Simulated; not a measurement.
# Molecular dynamics of AlPH5Cl (part 1 of 3)

AlPH5Cl, computed with RKS revPBE-D4/def2-SVP.

It belongs to a series of runs on one base structure; here: dynamics from the highest image of the converged band. Figures and captions count atoms from 1; the log counts them from 0 in places.

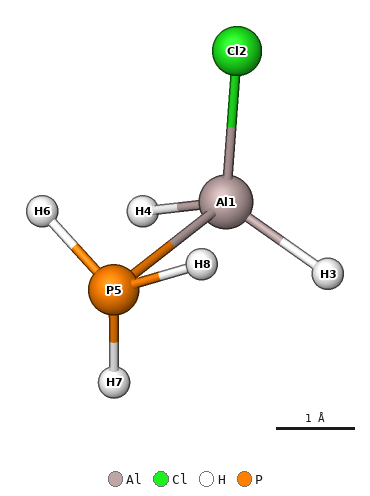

Figure 1. The structure as given in the input (ball-and-stick view, seen at a tilt; atoms are numbered from 1 in the order of the input). Sticks mark near contacts. Bond lengths as drawn: Al–Cl 2.17 Å, Al–H 1.60 Å, Al–P 2.71 Å and H–P 1.40 to 1.41 Å.

Results in brief:

| quantity | value |
| --- | --- |
| outcome | finished |
| mean temperature over the second half | 660 K |
| trajectory | 200 steps, 100 fs |
| ensemble | nve |
| temperature in the input | 300.0 K |
| time step | 0.5 fs |
| potential energy (last step) | −28476.2387 eV |
| mean-field energy (last step) | −28475.8443 eV |
| largest force (length of the vector) (last step) | 2.223 eV/Å |
| hardware | 2 threads of Intel Xeon @ 2.50GHz (Skylake/Cascade Lake), 12 GiB of memory available, shared host |
| wall time | 5.2 min (CPU time 9.9 min) |
| peak memory | 0.17 GiB |

Remarks:

So short a trajectory is not equilibrated.

Input file:
```yaml
crystal:
  periodic: [false, false, false]
  atoms:
    - { symbol: Al, position_ang: [0.069391, -0.115355, 0.162842] }
    - { symbol: Cl, position_ang: [-0.968251, 0.527487, 1.95376] }
    - { symbol: H, position_ang: [1.627415, 0.251013, 0.08159] }
    - { symbol: H, position_ang: [-0.836886, -0.311931, -1.144166] }
    - { symbol: P, position_ang: [0.274112, -2.698814, 0.939028] }
    - { symbol: H, position_ang: [-1.127952, -2.625802, 0.942385] }
    - { symbol: H, position_ang: [0.94137, -2.951151, -0.271525] }
    - { symbol: H, position_ang: [0.989803, -2.136448, 2.007983] }
basis:
  gaussian: { orbitals: def2-SVP }
hamiltonian:
  xc: revpbe
  dispersion: d4
md:
  timestep: 0.5
  n_steps: 200
  ensemble: nve
  temperature: 300.0
  initial_velocities: maxwell_boltzmann
  seed: 5799
```

Run as:
```bash
dft run input.yaml --threads 2 --pin off --max-ram 3072MiB --backend cpu --events-out ev --progress --plain --runs-dir out
```

Output:
```
Engine: dft, x86_64-unknown-linux-gnu
Functional definition: revPBE
  parameter kappa = 1.245
  parameter beta = 0.06672455060314922
  exchange = pbe_x(kappa = kappa, mu = beta*pi^2/3)
  correlation = pbe_c(beta = beta)
885 factors; their error is unknown
mean field evaluation 1: about -28474.2495 eV, gradient 1.8e1 eV
mean field evaluation 2: about -28474.7712 eV, gradient 1.4e1 eV
mean field evaluation 4: about -28475.4784 eV, gradient 8.2e-1 eV
mean field evaluation 8: about -28475.4469 eV, gradient 8.6e-2 eV
mean field -28475.44692107 eV, -1046.4533729982 hartree, gradient 7.5e-5 eV, S^2 0.000000; 0 other end points of the search recorded, 0 dependent functions left out
the calculation of the forces begins
reference -28475.44696835 eV, -1046.4533747358 hartree; 25, 25 occupied and 54, 54 virtual orbitals, 885 factors
md step     0: t =     0.00 fs  T =   300.0 K  F+E_penalty+E_count = -28475.91063711 eV  E_kin = 0.232668 eV  conserved = -28475.67796911 eV  (22 SCF iters)
these checks for a lower state are left out or cut short: starts, cluster_reference, orbital_swaps, neighbouring_geometries, increment
885 factors; their error is unknown
mean field evaluation 16: about -28475.4773 eV, gradient 1.2e-3 eV
mean field -28475.44346069 eV, -1046.4532458316 hartree, gradient 1.2e-5 eV, S^2 0.000000; 0 other end points of the search recorded, 0 dependent functions left out
the calculation of the forces begins
reference -28475.44350800 eV, -1046.4532475703 hartree; 25, 25 occupied and 54, 54 virtual orbitals, 885 factors
md step     1: t =     0.50 fs  T =   295.6 K  F+E_penalty+E_count = -28475.90718468 eV  E_kin = 0.229258 eV  conserved = -28475.67792673 eV  (27 SCF iters, 3 dispersion substeps)
[... from here on the SCF iterations and repeated set-up lines of each step are left out, up to the last step ...]
md step     2: t =     1.00 fs  T =   283.2 K  F+E_penalty+E_count = -28475.89744524 eV  E_kin = 0.219624 eV  conserved = -28475.67782127 eV  (27 SCF iters, 3 dispersion substeps)
md step     3: t =     1.50 fs  T =   264.8 K  F+E_penalty+E_count = -28475.88306609 eV  E_kin = 0.205392 eV  conserved = -28475.67767436 eV  (27 SCF iters, 3 dispersion substeps)
md step     4: t =     2.00 fs  T =   243.5 K  F+E_penalty+E_count = -28475.86636088 eV  E_kin = 0.188849 eV  conserved = -28475.67751176 eV  (27 SCF iters, 3 dispersion substeps)
md step     5: t =     2.50 fs  T =   222.5 K  F+E_penalty+E_count = -28475.84990008 eV  E_kin = 0.172541 eV  conserved = -28475.67735941 eV  (27 SCF iters, 3 dispersion substeps)
md step     6: t =     3.00 fs  T =   204.8 K  F+E_penalty+E_count = -28475.83609289 eV  E_kin = 0.158852 eV  conserved = -28475.67724104 eV  (27 SCF iters, 3 dispersion substeps)
md step     7: t =     3.50 fs  T =   192.9 K  F+E_penalty+E_count = -28475.82680892 eV  E_kin = 0.149634 eV  conserved = -28475.67717517 eV  (27 SCF iters, 3 dispersion substeps)
md step     8: t =     4.00 fs  T =   188.1 K  F+E_penalty+E_count = -28475.82308475 eV  E_kin = 0.145912 eV  conserved = -28475.67717254 eV  (27 SCF iters, 3 dispersion substeps)
md step     9: t =     4.50 fs  T =   190.5 K  F+E_penalty+E_count = -28475.82495602 eV  E_kin = 0.147722 eV  conserved = -28475.67723388 eV  (27 SCF iters, 3 dispersion substeps)
md step    10: t =     5.00 fs  T =   198.7 K  F+E_penalty+E_count = -28475.83144775 eV  E_kin = 0.154098 eV  conserved = -28475.67734961 eV  (27 SCF iters, 3 dispersion substeps)
md step    11: t =     5.50 fs  T =   210.5 K  F+E_penalty+E_count = -28475.84073406 eV  E_kin = 0.163234 eV  conserved = -28475.67749965 eV  (27 SCF iters, 3 dispersion substeps)
md step    12: t =     6.00 fs  T =   222.8 K  F+E_penalty+E_count = -28475.85045822 eV  E_kin = 0.172802 eV  conserved = -28475.67765640 eV  (27 SCF iters, 3 dispersion substeps)
md step    13: t =     6.50 fs  T =   232.6 K  F+E_penalty+E_count = -28475.85816992 eV  E_kin = 0.180381 eV  conserved = -28475.67778864 eV  (27 SCF iters, 3 dispersion substeps)
md step    14: t =     7.00 fs  T =   237.2 K  F+E_penalty+E_count = -28475.86181424 eV  E_kin = 0.183946 eV  conserved = -28475.67786817 eV  (27 SCF iters, 3 dispersion substeps)
md step    15: t =     7.50 fs  T =   235.1 K  F+E_penalty+E_count = -28475.86017760 eV  E_kin = 0.182303 eV  conserved = -28475.67787468 eV  (27 SCF iters, 3 dispersion substeps)
md step    16: t =     8.00 fs  T =   226.1 K  F+E_penalty+E_count = -28475.85319317 eV  E_kin = 0.175390 eV  conserved = -28475.67780360 eV  (24 SCF iters, 3 dispersion substeps)
md step    17: t =     8.50 fs  T =   211.9 K  F+E_penalty+E_count = -28475.84200209 eV  E_kin = 0.164332 eV  conserved = -28475.67766967 eV  (27 SCF iters, 3 dispersion substeps)
md step    18: t =     9.00 fs  T =   195.0 K  F+E_penalty+E_count = -28475.82871438 eV  E_kin = 0.151208 eV  conserved = -28475.67750594 eV  (27 SCF iters, 3 dispersion substeps)
md step    19: t =     9.50 fs  T =   178.6 K  F+E_penalty+E_count = -28475.81589053 eV  E_kin = 0.138535 eV  conserved = -28475.67735568 eV  (27 SCF iters, 3 dispersion substeps)
md step    20: t =    10.00 fs  T =   165.8 K  F+E_penalty+E_count = -28475.80587093 eV  E_kin = 0.128612 eV  conserved = -28475.67725895 eV  (27 SCF iters, 3 dispersion substeps)
md step    21: t =    10.50 fs  T =   158.5 K  F+E_penalty+E_count = -28475.80016119 eV  E_kin = 0.122923 eV  conserved = -28475.67723807 eV  (27 SCF iters, 3 dispersion substeps)
md step    22: t =    11.00 fs  T =   157.0 K  F+E_penalty+E_count = -28475.79908758 eV  E_kin = 0.121798 eV  conserved = -28475.67729006 eV  (27 SCF iters, 3 dispersion substeps)
md step    23: t =    11.50 fs  T =   160.5 K  F+E_penalty+E_count = -28475.80183797 eV  E_kin = 0.124449 eV  conserved = -28475.67738939 eV  (27 SCF iters, 3 dispersion substeps)
md step    24: t =    12.00 fs  T =   166.8 K  F+E_penalty+E_count = -28475.80684932 eV  E_kin = 0.129350 eV  conserved = -28475.67749939 eV  (27 SCF iters, 3 dispersion substeps)
md step    25: t =    12.50 fs  T =   173.8 K  F+E_penalty+E_count = -28475.81237084 eV  E_kin = 0.134785 eV  conserved = -28475.67758629 eV  (27 SCF iters, 3 dispersion substeps)
md step    26: t =    13.00 fs  T =   179.7 K  F+E_penalty+E_count = -28475.81699104 eV  E_kin = 0.139362 eV  conserved = -28475.67762942 eV  (27 SCF iters, 3 dispersion substeps)
md step    27: t =    13.50 fs  T =   183.5 K  F+E_penalty+E_count = -28475.81997025 eV  E_kin = 0.142346 eV  conserved = -28475.67762442 eV  (27 SCF iters, 3 dispersion substeps)
md step    28: t =    14.00 fs  T =   185.3 K  F+E_penalty+E_count = -28475.82132342 eV  E_kin = 0.143743 eV  conserved = -28475.67758058 eV  (27 SCF iters, 3 dispersion substeps)
md step    29: t =    14.50 fs  T =   185.9 K  F+E_penalty+E_count = -28475.82168919 eV  E_kin = 0.144174 eV  conserved = -28475.67751488 eV  (27 SCF iters, 3 dispersion substeps)
md step    30: t =    15.00 fs  T =   186.5 K  F+E_penalty+E_count = -28475.82207170 eV  E_kin = 0.144625 eV  conserved = -28475.67744633 eV  (27 SCF iters, 3 dispersion substeps)
md step    31: t =    15.50 fs  T =   188.4 K  F+E_penalty+E_count = -28475.82354535 eV  E_kin = 0.146154 eV  conserved = -28475.67739118 eV  (27 SCF iters, 3 dispersion substeps)
md step    32: t =    16.00 fs  T =   192.9 K  F+E_penalty+E_count = -28475.82699410 eV  E_kin = 0.149633 eV  conserved = -28475.67736094 eV  (27 SCF iters, 3 dispersion substeps)
md step    33: t =    16.50 fs  T =   200.6 K  F+E_penalty+E_count = -28475.83292556 eV  E_kin = 0.155565 eV  conserved = -28475.67736096 eV  (27 SCF iters, 3 dispersion substeps)
md step    34: t =    17.00 fs  T =   211.4 K  F+E_penalty+E_count = -28475.84137906 eV  E_kin = 0.163988 eV  conserved = -28475.67739081 eV  (24 SCF iters, 3 dispersion substeps)
md step    35: t =    17.50 fs  T =   225.0 K  F+E_penalty+E_count = -28475.85192837 eV  E_kin = 0.174484 eV  conserved = -28475.67744462 eV  (27 SCF iters, 3 dispersion substeps)
md step    36: t =    18.00 fs  T =   240.2 K  F+E_penalty+E_count = -28475.86377272 eV  E_kin = 0.186261 eV  conserved = -28475.67751186 eV  (27 SCF iters, 3 dispersion substeps)
md step    37: t =    18.50 fs  T =   255.7 K  F+E_penalty+E_count = -28475.87590344 eV  E_kin = 0.198325 eV  conserved = -28475.67757824 eV  (26 SCF iters, 3 dispersion substeps)
md step    38: t =    19.00 fs  T =   270.4 K  F+E_penalty+E_count = -28475.88732899 eV  E_kin = 0.209702 eV  conserved = -28475.67762748 eV  (26 SCF iters, 3 dispersion substeps)
md step    39: t =    19.50 fs  T =   283.3 K  F+E_penalty+E_count = -28475.89733214 eV  E_kin = 0.219688 eV  conserved = -28475.67764383 eV  (26 SCF iters, 3 dispersion substeps)
md step    40: t =    20.00 fs  T =   294.1 K  F+E_penalty+E_count = -28475.90571975 eV  E_kin = 0.228106 eV  conserved = -28475.67761412 eV  (26 SCF iters, 3 dispersion substeps)
md step    41: t =    20.50 fs  T =   303.6 K  F+E_penalty+E_count = -28475.91301839 eV  E_kin = 0.235485 eV  conserved = -28475.67753321 eV  (26 SCF iters, 3 dispersion substeps)
md step    42: t =    21.00 fs  T =   313.5 K  F+E_penalty+E_count = -28475.92054935 eV  E_kin = 0.243142 eV  conserved = -28475.67740700 eV  (26 SCF iters, 3 dispersion substeps)
md step    43: t =    21.50 fs  T =   326.3 K  F+E_penalty+E_count = -28475.93032808 eV  E_kin = 0.253073 eV  conserved = -28475.67725504 eV  (26 SCF iters, 3 dispersion substeps)
md step    44: t =    22.00 fs  T =   345.1 K  F+E_penalty+E_count = -28475.94475514 eV  E_kin = 0.267646 eV  conserved = -28475.67710908 eV  (27 SCF iters, 3 dispersion substeps)
md step    45: t =    22.50 fs  T =   372.8 K  F+E_penalty+E_count = -28475.96612405 eV  E_kin = 0.289117 eV  conserved = -28475.67700690 eV  (26 SCF iters, 3 dispersion substeps)
md step    46: t =    23.00 fs  T =   411.4 K  F+E_penalty+E_count = -28475.99604634 eV  E_kin = 0.319065 eV  conserved = -28475.67698145 eV  (26 SCF iters, 3 dispersion substeps)
md step    47: t =    23.50 fs  T =   461.5 K  F+E_penalty+E_count = -28476.03495739 eV  E_kin = 0.357908 eV  conserved = -28475.67704956 eV  (26 SCF iters, 3 dispersion substeps)
md step    48: t =    24.00 fs  T =   521.8 K  F+E_penalty+E_count = -28476.08187260 eV  E_kin = 0.404667 eV  conserved = -28475.67720532 eV  (26 SCF iters, 3 dispersion substeps)
md step    49: t =    24.50 fs  T =   589.3 K  F+E_penalty+E_count = -28476.13449172 eV  E_kin = 0.457070 eV  conserved = -28475.67742131 eV  (25 SCF iters, 3 dispersion substeps)
md step    50: t =    25.00 fs  T =   660.1 K  F+E_penalty+E_count = -28476.18962488 eV  E_kin = 0.511967 eV  conserved = -28475.67765836 eV  (26 SCF iters, 3 dispersion substeps)
md step    51: t =    25.50 fs  T =   729.7 K  F+E_penalty+E_count = -28476.24379576 eV  E_kin = 0.565917 eV  conserved = -28475.67787877 eV  (25 SCF iters, 3 dispersion substeps)
md step    52: t =    26.00 fs  T =   794.0 K  F+E_penalty+E_count = -28476.29382851 eV  E_kin = 0.615773 eV  conserved = -28475.67805516 eV  (25 SCF iters, 3 dispersion substeps)
md step    53: t =    26.50 fs  T =   849.8 K  F+E_penalty+E_count = -28476.33726927 eV  E_kin = 0.659094 eV  conserved = -28475.67817540 eV  (24 SCF iters, 3 dispersion substeps)
md step    54: t =    27.00 fs  T =   895.3 K  F+E_penalty+E_count = -28476.37257422 eV  E_kin = 0.694333 eV  conserved = -28475.67824107 eV  (25 SCF iters, 3 dispersion substeps)
md step    55: t =    27.50 fs  T =   929.4 K  F+E_penalty+E_count = -28476.39908666 eV  E_kin = 0.720825 eV  conserved = -28475.67826189 eV  (26 SCF iters, 3 dispersion substeps)
md step    56: t =    28.00 fs  T =   952.4 K  F+E_penalty+E_count = -28476.41687810 eV  E_kin = 0.738627 eV  conserved = -28475.67825091 eV  (26 SCF iters, 3 dispersion substeps)
md step    57: t =    28.50 fs  T =   964.9 K  F+E_penalty+E_count = -28476.42653230 eV  E_kin = 0.748312 eV  conserved = -28475.67822003 eV  (26 SCF iters, 3 dispersion substeps)
md step    58: t =    29.00 fs  T =   968.0 K  F+E_penalty+E_count = -28476.42893446 eV  E_kin = 0.750755 eV  conserved = -28475.67817981 eV  (26 SCF iters, 3 dispersion substeps)
md step    59: t =    29.50 fs  T =   963.1 K  F+E_penalty+E_count = -28476.42509034 eV  E_kin = 0.746952 eV  conserved = -28475.67813842 eV  (26 SCF iters, 3 dispersion substeps)
md step    60: t =    30.00 fs  T =   951.4 K  F+E_penalty+E_count = -28476.41598570 eV  E_kin = 0.737885 eV  conserved = -28475.67810117 eV  (26 SCF iters, 3 dispersion substeps)
md step    61: t =    30.50 fs  T =   934.1 K  F+E_penalty+E_count = -28476.40248576 eV  E_kin = 0.724413 eV  conserved = -28475.67807254 eV  (26 SCF iters, 3 dispersion substeps)
md step    62: t =    31.00 fs  T =   911.9 K  F+E_penalty+E_count = -28476.38526304 eV  E_kin = 0.707208 eV  conserved = -28475.67805494 eV  (26 SCF iters, 3 dispersion substeps)
md step    63: t =    31.50 fs  T =   885.4 K  F+E_penalty+E_count = -28476.36475508 eV  E_kin = 0.686706 eV  conserved = -28475.67804953 eV  (26 SCF iters, 3 dispersion substeps)
md step    64: t =    32.00 fs  T =   855.0 K  F+E_penalty+E_count = -28476.34114817 eV  E_kin = 0.663092 eV  conserved = -28475.67805619 eV  (26 SCF iters, 3 dispersion substeps)
md step    65: t =    32.50 fs  T =   820.5 K  F+E_penalty+E_count = -28476.31438931 eV  E_kin = 0.636317 eV  conserved = -28475.67807261 eV  (26 SCF iters, 3 dispersion substeps)
md step    66: t =    33.00 fs  T =   781.5 K  F+E_penalty+E_count = -28476.28423155 eV  E_kin = 0.606137 eV  conserved = -28475.67809458 eV  (27 SCF iters, 3 dispersion substeps)
md step    67: t =    33.50 fs  T =   737.8 K  F+E_penalty+E_count = -28476.25031614 eV  E_kin = 0.572201 eV  conserved = -28475.67811514 eV  (27 SCF iters, 3 dispersion substeps)
md step    68: t =    34.00 fs  T =   688.8 K  F+E_penalty+E_count = -28476.21229789 eV  E_kin = 0.534173 eV  conserved = -28475.67812454 eV  (27 SCF iters, 3 dispersion substeps)
md step    69: t =    34.50 fs  T =   634.3 K  F+E_penalty+E_count = -28476.17001599 eV  E_kin = 0.491906 eV  conserved = -28475.67811037 eV  (27 SCF iters, 3 dispersion substeps)
md step    70: t =    35.00 fs  T =   574.6 K  F+E_penalty+E_count = -28476.12370469 eV  E_kin = 0.445646 eV  conserved = -28475.67805843 eV  (27 SCF iters, 3 dispersion substeps)
md step    71: t =    35.50 fs  T =   510.9 K  F+E_penalty+E_count = -28476.07422440 eV  E_kin = 0.396269 eV  conserved = -28475.67795515 eV  (27 SCF iters, 3 dispersion substeps)
md step    72: t =    36.00 fs  T =   445.5 K  F+E_penalty+E_count = -28476.02327192 eV  E_kin = 0.345480 eV  conserved = -28475.67779203 eV  (24 SCF iters, 3 dispersion substeps)
md step    73: t =    36.50 fs  T =   381.6 K  F+E_penalty+E_count = -28475.97350292 eV  E_kin = 0.295932 eV  conserved = -28475.67757077 eV  (27 SCF iters, 3 dispersion substeps)
md step    74: t =    37.00 fs  T =   323.9 K  F+E_penalty+E_count = -28475.92848733 eV  E_kin = 0.251179 eV  conserved = -28475.67730823 eV  (27 SCF iters, 3 dispersion substeps)
md step    75: t =    37.50 fs  T =   277.7 K  F+E_penalty+E_count = -28475.89243006 eV  E_kin = 0.215393 eV  conserved = -28475.67703682 eV  (27 SCF iters, 3 dispersion substeps)
md step    76: t =    38.00 fs  T =   248.7 K  F+E_penalty+E_count = -28475.86964589 eV  E_kin = 0.192844 eV  conserved = -28475.67680151 eV  (27 SCF iters, 3 dispersion substeps)
md step    77: t =    38.50 fs  T =   241.4 K  F+E_penalty+E_count = -28475.86385153 eV  E_kin = 0.187202 eV  conserved = -28475.67665000 eV  (27 SCF iters, 3 dispersion substeps)
md step    78: t =    39.00 fs  T =   258.9 K  F+E_penalty+E_count = -28475.87742397 eV  E_kin = 0.200804 eV  conserved = -28475.67661983 eV  (27 SCF iters, 3 dispersion substeps)
md step    79: t =    39.50 fs  T =   301.8 K  F+E_penalty+E_count = -28475.91081983 eV  E_kin = 0.234093 eV  conserved = -28475.67672714 eV  (27 SCF iters, 3 dispersion substeps)
md step    80: t =    40.00 fs  T =   367.9 K  F+E_penalty+E_count = -28475.96232798 eV  E_kin = 0.285367 eV  conserved = -28475.67696114 eV  (27 SCF iters, 3 dispersion substeps)
md step    81: t =    40.50 fs  T =   452.5 K  F+E_penalty+E_count = -28476.02823900 eV  E_kin = 0.350952 eV  conserved = -28475.67728686 eV  (27 SCF iters, 3 dispersion substeps)
md step    82: t =    41.00 fs  T =   548.9 K  F+E_penalty+E_count = -28476.10339007 eV  E_kin = 0.425736 eV  conserved = -28475.67765454 eV  (27 SCF iters, 3 dispersion substeps)
md step    83: t =    41.50 fs  T =   649.8 K  F+E_penalty+E_count = -28476.18194022 eV  E_kin = 0.503928 eV  conserved = -28475.67801260 eV  (27 SCF iters, 3 dispersion substeps)
```
